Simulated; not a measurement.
# Calculations on SiNH6

### Relaxation

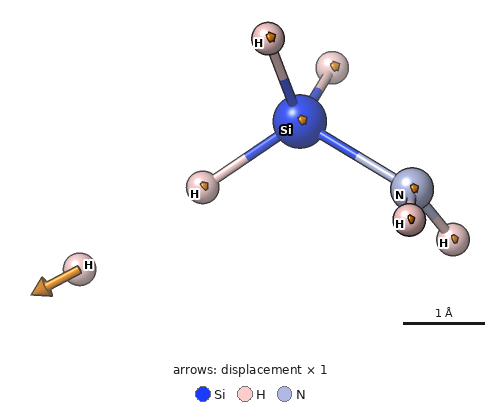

This is a relaxation of SiNH6 (multiplicity 2). The starting structure is drawn; orange arrows show the displacements, at their true length. The two geometries are superimposed by the best rigid fit.

A ball-and-stick model, seen at a tilt.

The run was meant to prepare an end point of a later path (reaction) calculation, from a guessed geometry; whether the relaxed structure still is that end point isn't judged here.

Level of theory: UKS PBE0-D4/6-31G*. (collinear spin; force threshold 0.03 eV/Å; at most 50 steps)

Atoms of which element are displaced furthest, and by how much?

Answer. Hydrogen: up to 0.71 Å, against 0.12 Å for silicon.

What did the optimiser do to the structure, and how much energy did it gain?

Answer. The largest move after the best rigid fit is that of an H atom, 0.71 Å. By element the largest moves are H 0.71 Å, Si 0.12 Å, N 0.10 Å. Some distances before and after: H–Si 1.478 → 1.499 Å. The energy falls by 3.51 kJ/mol in 6 geometry steps. Largest force component: 0.58 eV/Å at the start, 0.0095 eV/Å at the end. Cost: 16 s on 1 thread of Arm Neoverse V1 (shared host), peak memory 0.12 GiB.

### Relaxation

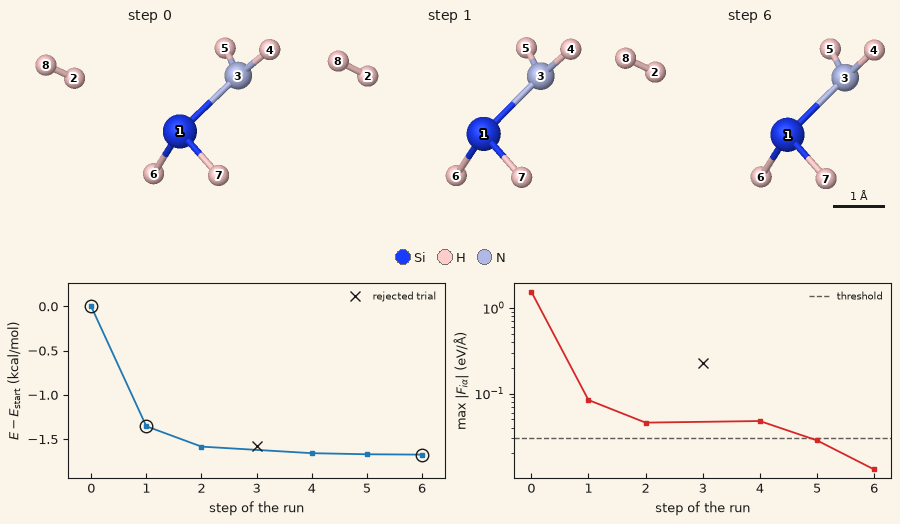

Frames of a relaxation of SiNH$_{6}$ (multiplicity 2), marked on the history of the run. Style: ball-and-stick. Shown at a tilt.

The run was meant to prepare an end point of a later path (reaction) calculation, from a guessed geometry; whether the relaxed structure still is that end point isn't judged here.

These are results of UKS PBE0-D4/6-31G*, not measurements. Settings: collinear spin; force threshold 0.03 eV/Å; at most 50 steps.

Q: Describe the path.

A: The atom that moves furthest after the best rigid fit is H8 (0.49 Å). Largest moves by element: H 0.49 Å, Si 0.19 Å, N 0.17 Å. Near-neighbour distances that change, for instance: H2–H8 0.713 → 0.745 Å. The energy falls by 1.67 kcal/mol in 5 accepted moves (6 points after the start). Largest force component: 1.6 eV/Å at the start, 0.013 eV/Å at the end. The line search rejected the trial step at point 3 of the run, counted from 0. From step 0 to 1: H8 moves most (0.19 Å), energy −1.35 kcal/mol. From step 1 to 6: H atoms move most (0.30 Å), energy −0.32 kcal/mol.

Limits of the set-up: the start holds two separate molecules, 2.7 Å apart at their closest, whose relative position is a soft coordinate.

### Path

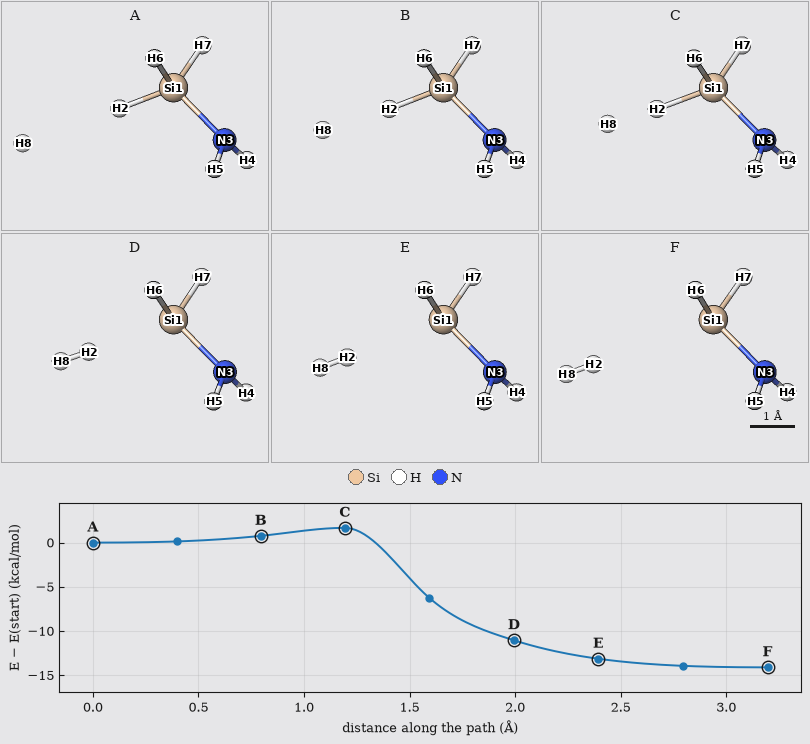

A nudged-elastic-band calculation for SiNH₆ (multiplicity 2), made up at the start of SiNH₅ and H. Images are numbered from 0 (start) to 8 (end). Frames A to F are images 0, 2, 3, 5, 6, 8. A ball-and-stick model, seen at a tilt.

These are results of an electronic-structure code, UKS PBE0-D4/6-31G*, not measurements. Run with 7 movable images; climbing image; force threshold 0.03 eV/Å; iteration limit 60; starting path through a guess of the saddle point.

### What happens along the path, and what is the barrier?

Forward barrier 1.7 kcal/mol, backward barrier 15.8 kcal/mol, with image 3 at the top; the reaction energy is −14.1 kcal/mol. A hydrogen atom shifts from one atom to another. Breaking: Si1–H2 (1.50 → 1.57 at the top → 3.32 Å). Forming: H2–H8 (2.67 → 1.33 at the top → 0.75 Å). The band is converged. At the top, the vibrational analysis gives one imaginary mode (630i cm⁻¹), as a transition state must have.

Limits of the set-up: the start holds two separate molecules, 2.7 Å apart at their closest, whose relative position is a soft coordinate.
